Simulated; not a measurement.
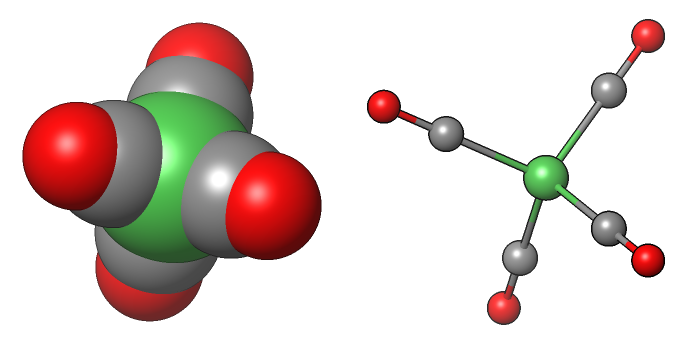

The picture comes from a calculation with the program.

Two views of one molecule. Colours: nickel green, carbon grey, oxygen red.

Charge 0, singlet. Geometry: a fixed input geometry, not necessarily a minimum.

Identify the structure.

Formula C4NiO4. Coordination: 1 Ni tetrahedral; 4 C linear.
